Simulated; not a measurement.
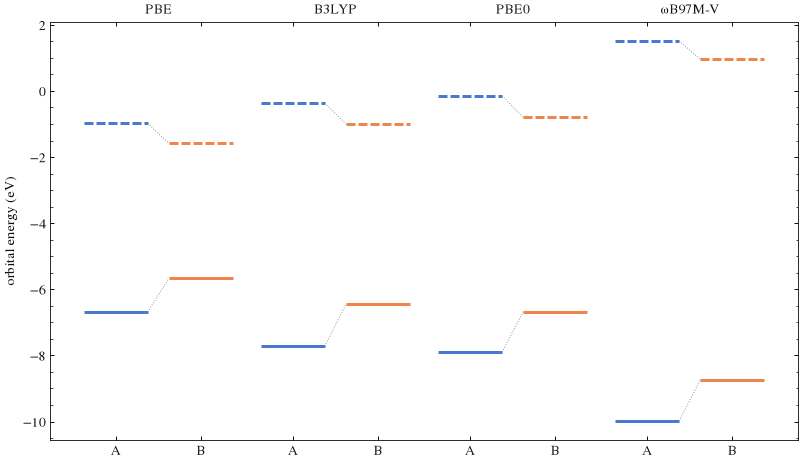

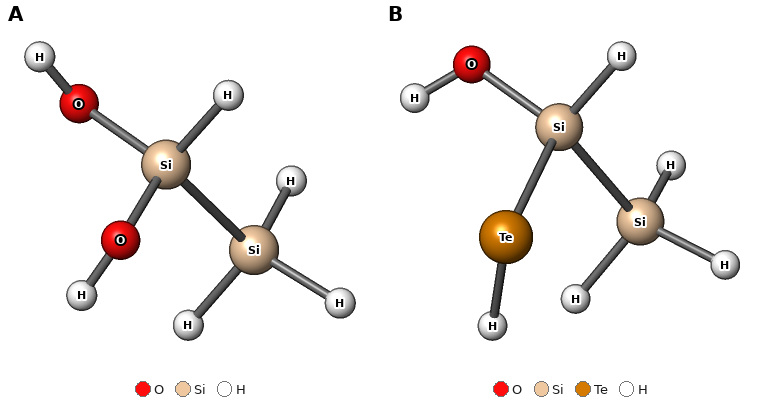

One change: A, Si₂H₆O₂ (SMILES O[SiH](O)[SiH3]), becomes B, Si₂H₆TeO (SMILES O[Si@H]([SiH3])[TeH]). OH on Si is replaced by TeH. HOMO (solid) and LUMO (dashed) computed in def2-TZVPP at PBE0-D4/def2-TZVP geometries, both minima by their frequencies, gas phase. Empty levels above zero depend strongly on the basis.

Q: What does the change do to HOMO and LUMO?

A: PBE: the HOMO rises by 1.02 eV, the LUMO falls by 0.61 eV, and the separation goes from 5.71 to 4.08 eV. B3LYP: the HOMO rises by 1.27 eV, the LUMO falls by 0.63 eV, and the separation goes from 7.36 to 5.45 eV. PBE0: the HOMO rises by 1.23 eV, the LUMO falls by 0.66 eV, and the separation goes from 7.77 to 5.88 eV. ωB97M-V: the HOMO rises by 1.24 eV, the LUMO falls by 0.56 eV, and the separation goes from 11.50 to 9.70 eV.

Q: Do the functionals agree on the effect?

A: They agree on the direction for both levels; the HOMO shift lies between 1.02 and 1.27 eV and the LUMO shift between −0.66 and −0.56 eV, while the separations themselves differ by up to 5.8 eV between functionals.

Note: core potentials past krypton; spin-orbit coupling is left out, and with Te it can shift these values.
